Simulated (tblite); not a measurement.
**Run report: SiCl2, geometry relaxation**

- system: SiCl2
- method: GFN2-xTB geometry optimisation, gas phase (tblite 0.8.0)

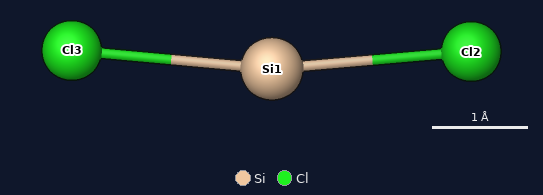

Fig. 1: The input geometry (ball-and-stick view, seen on its broad side; atoms are numbered from 1 in the order of the input).

### Key numbers

| quantity | value |
| --- | --- |
| outcome | converged |
| total energy | −295.9445 eV |
| hardware | 1 CPU thread, shared host |
| peak memory | 0.18 GiB |

### The input
```
{"job": {"kind": "relax", "xc": "GFN2-xTB", "basis": "xTB"}, "charge": 0, "multiplicity": 1}
Si    -0.026397    -0.391554    -1.076560
Cl    -0.698432     0.952540     0.400237
Cl     0.684954    -1.985527    -2.271436
```

The first line tells a small driver script what to run in tblite; the rest is the geometry in Å.

Launch command:
```bash
OMP_NUM_THREADS=1 python <driver script> task.json out
```

### The program's output
```
step      E/eV     max force
  0    -293.79730    3.176
  1    -294.01123    2.904
  2    -294.55134    1.907
  3    -294.86326    1.229
  4    -294.99792    1.474
  5    -295.07126    1.534
  6    -295.35068    1.591
  7    -295.60585    1.462
  8    -295.83678    1.195
  9    -295.90581    0.681
 10    -295.94222    0.198
 11    -295.94450    0.033
 12    -295.94454    0.013
 13    -295.94455    0.009
 14    -295.94455    0.000
```

### Trajectory as extended XYZ (Å, eV, eV/Å), 15 frames, from step=0 to step=14
```
3
Properties=species:S:1:pos:R:3:forces:R:3 step=0 energy=-293.79730
Si   -0.0264   -0.3916   -1.0766   -0.2960   2.0240  -2.4300
Cl   -0.6984    0.9525    0.4002   -0.0420  -0.6100   1.5860
Cl    0.6850   -1.9855   -2.2714    0.3380  -1.4130   0.8440
3
Properties=species:S:1:pos:R:3:forces:R:3 step=1 energy=-294.01123
Si   -0.0306   -0.3626   -1.1113   -0.2720   1.8540  -2.2180
Cl   -0.6990    0.9438    0.4229    0.0540  -0.7550   1.2710
Cl    0.6898   -2.0057   -2.2594    0.2180  -1.0990   0.9470
3
Properties=species:S:1:pos:R:3:forces:R:3 step=2 energy=-294.55134
Si   -0.0447   -0.2669   -1.2259   -0.1820   1.2240  -1.4510
Cl   -0.6967    0.9057    0.4894    0.2850  -1.0240   0.3520
Cl    0.7015   -2.0634   -2.2112   -0.1030  -0.2000   1.0990
3
Properties=species:S:1:pos:R:3:forces:R:3 step=3 energy=-294.86326
Si   -0.0588   -0.1710   -1.3404   -0.0830   0.5510  -0.6470
Cl   -0.6896    0.8577    0.5467    0.4200  -1.0800  -0.4080
Cl    0.7085   -2.1112   -2.1541   -0.3370   0.5290   1.0560
3
Properties=species:S:1:pos:R:3:forces:R:3 step=4 energy=-294.99792
Si   -0.0716   -0.0841   -1.4441    0.0040  -0.0310   0.0430
Cl   -0.6766    0.8002    0.5861    0.4820  -1.0120  -0.9570
Cl    0.7083   -2.1406   -2.0897   -0.4860   1.0430   0.9150
3
Properties=species:S:1:pos:R:3:forces:R:3 step=5 energy=-295.07126
Si   -0.0762   -0.0528   -1.4814    0.0290  -0.2020   0.2470
Cl   -0.6648    0.7643    0.5863    0.4860  -0.9610  -1.0920
Cl    0.7011   -2.1360   -2.0527   -0.5150   1.1640   0.8450
3
Properties=species:S:1:pos:R:3:forces:R:3 step=6 energy=-295.35068
Si   -0.0888    0.0326   -1.5833    0.0900  -0.6190   0.7460
Cl   -0.6144    0.6280    0.5522    0.4500  -0.7410  -1.3330
Cl    0.6633   -2.0851   -1.9167   -0.5410   1.3610   0.5870
3
Properties=species:S:1:pos:R:3:forces:R:3 step=7 energy=-295.60585
Si   -0.0971    0.0885   -1.6497    0.1200  -0.8310   1.0050
Cl   -0.5631    0.5000    0.4944    0.3650  -0.4860  -1.3300
Cl    0.6203   -2.0130   -1.7924   -0.4860   1.3170   0.3250
3
Properties=species:S:1:pos:R:3:forces:R:3 step=8 energy=-295.83678
Si   -0.1013    0.1169   -1.6833    0.1070  -0.7510   0.9230
Cl   -0.5122    0.3822    0.4168    0.2020  -0.1620  -0.9630
Cl    0.5737   -1.9236   -1.6813   -0.3080   0.9130   0.0400
3
Properties=species:S:1:pos:R:3:forces:R:3 step=9 energy=-295.90581
Si   -0.0992    0.1015   -1.6639   -0.0480   0.2620  -0.2520
Cl   -0.4665    0.2907    0.3164   -0.1850   0.3210   0.5140
Cl    0.5258   -1.8167   -1.6003    0.2330  -0.5830  -0.2610
3
Properties=species:S:1:pos:R:3:forces:R:3 step=10 energy=-295.94222
Si   -0.0972    0.0881   -1.6477    0.0100  -0.1080   0.1650
Cl   -0.4958    0.3576    0.3630    0.0390  -0.0360  -0.1790
Cl    0.5532   -1.8702   -1.6630   -0.0500   0.1440   0.0130
3
Properties=species:S:1:pos:R:3:forces:R:3 step=11 energy=-295.94450
Si   -0.0968    0.0846   -1.6430   -0.0050   0.0010   0.0270
Cl   -0.4933    0.3537    0.3553    0.0070  -0.0080  -0.0310
Cl    0.5503   -1.8628   -1.6600   -0.0030   0.0070   0.0040
3
Properties=species:S:1:pos:R:3:forces:R:3 step=12 energy=-295.94454
Si   -0.0969    0.0847   -1.6427   -0.0050   0.0110   0.0070
Cl   -0.4927    0.3525    0.3539    0.0010  -0.0010  -0.0070
Cl    0.5497   -1.8617   -1.6590    0.0030  -0.0090   0.0000
3
Properties=species:S:1:pos:R:3:forces:R:3 step=13 energy=-295.94455
Si   -0.0970    0.0849   -1.6426   -0.0030   0.0070   0.0040
Cl   -0.4926    0.3523    0.3537    0.0010   0.0000  -0.0040
Cl    0.5498   -1.8618   -1.6589    0.0020  -0.0070   0.0000
3
Properties=species:S:1:pos:R:3:forces:R:3 step=14 energy=-295.94455
Si   -0.0971    0.0852   -1.6424    0.0000   0.0000   0.0000
Cl   -0.4926    0.3523    0.3535    0.0000   0.0000   0.0000
Cl    0.5499   -1.8621   -1.6589    0.0000   0.0000   0.0000
```

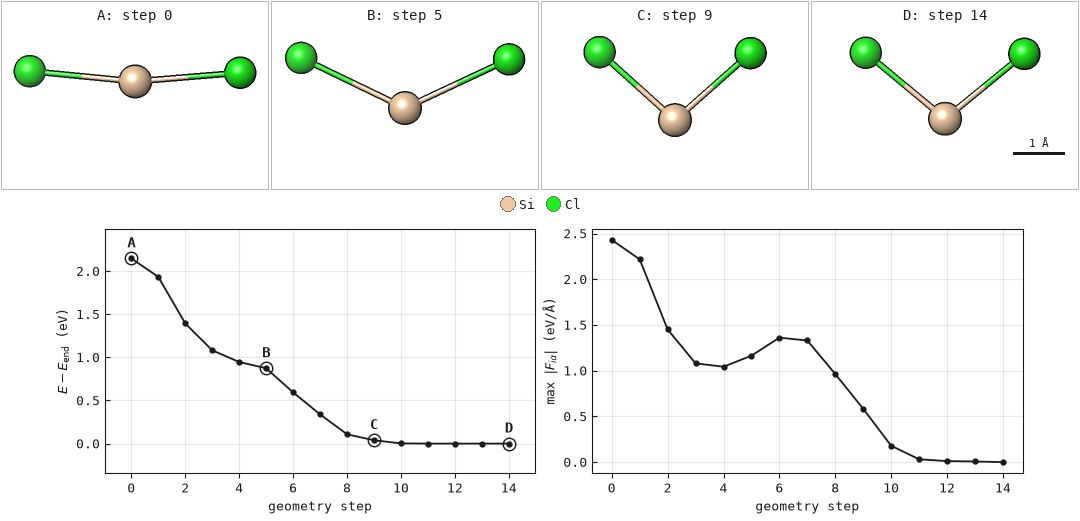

Fig. 2: Frames of the relaxation (ball-and-stick view, seen on its broad side) above the curves, on which the letters mark them (steps are counted from 0).

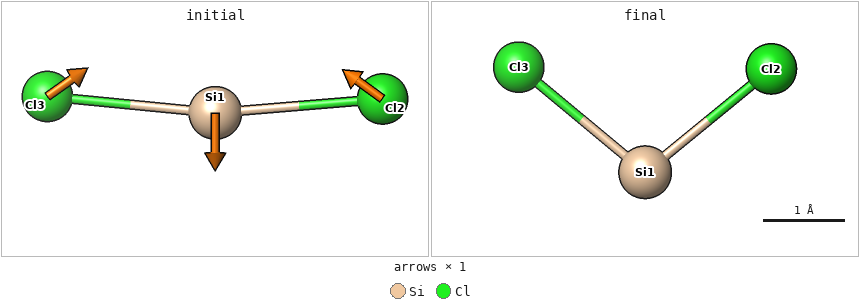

Fig. 3: Before (left) and after (right) the relaxation, at one scale (ball-and-stick view, seen on its broad side). The orange arrows give the displacements, at true length. After 14 geometry steps the energy has fallen by 2.147 eV. The largest force component goes from 2.4 to under 0.0001 eV/Å. The atom that moves furthest after the best rigid fit is Si1 (0.74 Å). By element the largest moves are Si 0.74 Å, Cl 0.64 Å. Among the contacts that change: Si1–Cl3 2.115 → 2.052 Å, Si1–Cl2 2.107 → 2.052 Å. Among the angles that change: Cl2–Si1–Cl3 169.7° → 101.1°. (Atoms are counted from 1 in the order of the input.)

Time and hardware: the GFN2-xTB geometry optimisation behind this (3 atoms in its input) took 0.14 s (wall time) on one thread of Arm Neoverse V2. The machine was shared with other jobs, which can slow a run.
